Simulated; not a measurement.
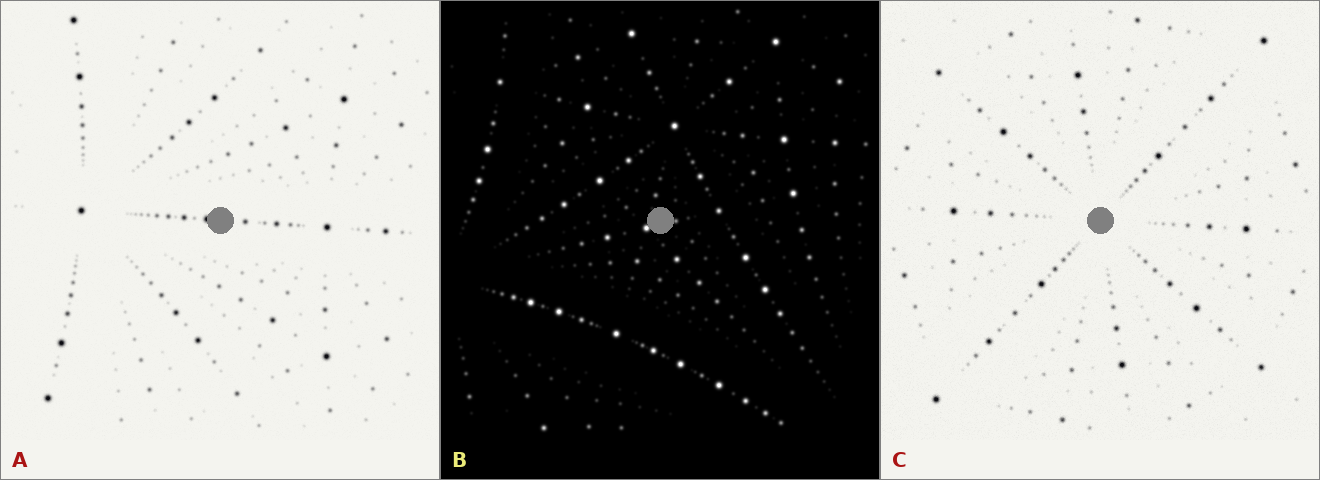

Simulated back-reflection Laue patterns (white X-rays, 0.45 to 2.2 Å, flat plate covering ±45° about the beam, kinematic intensities, seen from the source). Crystal: CmCoC2, space group Amm2 (No. 38), a = 3.611 Å, b = 4.474 Å, c = 5.952 Å. Structure: the input geometry of an electronic-structure calculation (not necessarily at equilibrium); the starting structure was generated, so it need not be a known form of this composition.

```
Cm Co C
1.0
     3.61119    0.00000    0.00000
     0.00000    4.47390    0.00000
     0.00000    0.00000    5.95210
Cm Co C
2 2 4
Direct
  0.00000 0.50000 0.50834
  0.00000 0.00000 0.00834
  0.50000 0.50000 0.89249
  0.50000 0.00000 0.39249
  0.50000 0.34559 0.20098
  0.50000 0.65441 0.20098
  0.50000 0.84559 0.70098
  0.50000 0.15441 0.70098
```

**The directions [001], [011], [111] point towards the source, in some order. Which is which?**

A: [011], symmetry m (one mirror line). B: [111], symmetry 1 (no symmetry). C: [001], symmetry 2mm (a twofold axis with two mirror lines). The Laue class is mmm.

Time and hardware: the PBEsol fixed-volume relaxation behind this (4 atoms in its input) was stopped at its time limit after 30 s of wall time on 4 threads of Arm Neoverse V1. The host was shared, so the time is rough. The program was a development build.
